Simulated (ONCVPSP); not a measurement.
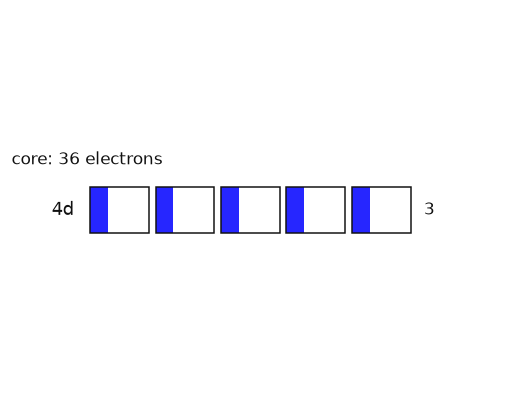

*The valence shells of the reference configuration: a box for each of the 2l + 1 orbitals, shaded by the share of the shell that is filled, with the electron count at the right.*

## Pseudopotential generation for Nb

Niobium (Nb, Z = 41), core [Kr], reference valence 4d3 (an ion of charge +2), valence charge 5. Level asked for: ONCV potential, LDA (Perdew-Wang 92), scalar-relativistic, made with ONCVPSP 4.0.1.

## Input file
```
# ATOM AND REFERENCE CONFIGURATION
# atsym  z   nc   nv     iexc    psfile
  Nb 41.00    8    1  -001012      upf
#
#   n    l    f
    1    0    2.00
    2    0    2.00
    2    1    6.00
    3    0    2.00
    3    1    6.00
    3    2   10.00
    4    0    2.00
    4    1    6.00
    4    2    3.00
#
# PSEUDOPOTENTIAL AND OPTIMIZATION
# lmax
    3
#
#   l,   rc,      ep,       ncon, nbas, qcut
    0    2.55    0.14    4    6    3.00
    1    2.35    0.04    3    8    2.90
    2    2.70    0.00    4    8    6.50
    3    2.85    0.08    5    8    4.30
#
# LOCAL POTENTIAL
# lloc, lpopt,  rc(5),   dvloc0
    4    4    1.95    0.00
#
# VANDERBILT-KLEINMAN-BYLANDER PROJECTORs
# l, nproj, debl
    0    3    2.30
    1    2    1.30
    2    1    2.70
    3    2    1.60
#
# MODEL CORE CHARGE
# icmod, fcfact, rcfact
    3    4.00    1.70
#
# LOG DERIVATIVE ANALYSIS
# epsh1, epsh2, depsh
   -2.00    5.00    0.02
#
# OUTPUT GRID
# rlmax, drl
    6.00    0.01
#
# TEST CONFIGURATIONS
# ncnf
    4
# nvcnf
#   n    l    f
    2
    4    2    4.00
    5    0    1.00
#
    1
    4    2    4.00
#
    1
    4    2    2.00
#
    2
    4    2    4.00
    5    0    0.50
#
```

Hardware: 1 CPU thread, shared host.

Run as:
```bash
oncvpsp.x < Nb.dat > Nb.out
```

## Output (extracts)
```
ONCVPSP  (Optimized Norm-Conservinng Vanderbilt PSeudopotential)
scalar-relativistic version 4.0.1

#   n    l    f        energy (Ha)
    1    0    2.00    -6.9087391E+02
    2    0    2.00    -9.7222824E+01
    2    1    6.00    -8.6949058E+01
    3    0    2.00    -1.6744008E+01
    3    1    6.00    -1.3386070E+01
    3    2   10.00    -7.8781769E+00
    4    0    2.00    -2.7935943E+00
    4    1    6.00    -1.9116487E+00
    4    2    3.00    -7.1012497E-01

Reference configufation results
  iterations    24
  all-electron total energy (Ha)   -3.81476755D+03

Begin loop to  construct optimized pseudo wave functions
and semi-local pseudopoentials for all angular momenta

WARNING wellstate: moderately localized bound state found for n= 5 l=  0
WARNING scattering state with energy  0.05000000
WARNING will be used for the first projector

   Wellstate for l =  0  n =  6
     eigenvalue =   0.0500
     asymptotic potential =   0.5500
     half-point radius =  4.8801

   Wellstate for l =  0  n =  8
     eigenvalue =   2.3500
     asymptotic potential =   2.8500
     half-point radius =  4.7756

   Wellstate for l =  0  n =  9
     eigenvalue =   4.6500
     asymptotic potential =   5.1500
     half-point radius =  4.4222

Calculating optimized projector #   1

 for l=   0

    Fraction of norm inside rc  0.182545
    Optimizing pswf for qcut=   3.00 a_B^-1,  ecut=   4.51 Ha
    Residual kinetic energy error=  9.09D-05 Ha
 ERROR pspot:  first pseudo wave function has node,          program will stop
 ERROR pspot: try changing psp parameters for this l
```

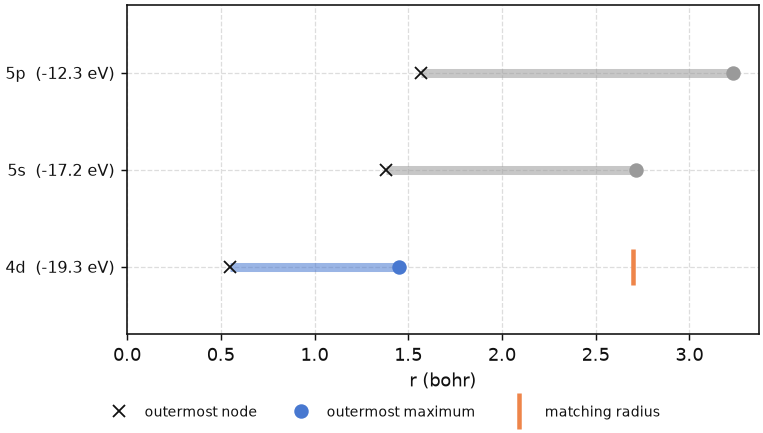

*Outer shells of the all-electron reference atom: each bar runs from the outermost node (or the nucleus) to the outermost maximum of u(r); the tick is the radius chosen for the pseudo-wave. Shells without a tick have no pseudo-wave of their own. Levels, nodes and maxima are from ld1.x, scalar-relativistic.*

- Radii against the shells: 4d: 2.70 bohr, outside the maximum.

## Outcome

```
quantity                value
 outcome  ended with an error
```

## Diagnosis

The generator stopped with the message “ERROR pspot: first pseudo wave function has node, program will stop”. In words: the optimised pseudo-wave of the first projector has a node, so the radial equation cannot be inverted for a potential. It was at work on the s channel when it stopped.

Timing: the ONCVPSP run behind this lasted 0.37 s of wall time on one thread (processor not recorded).
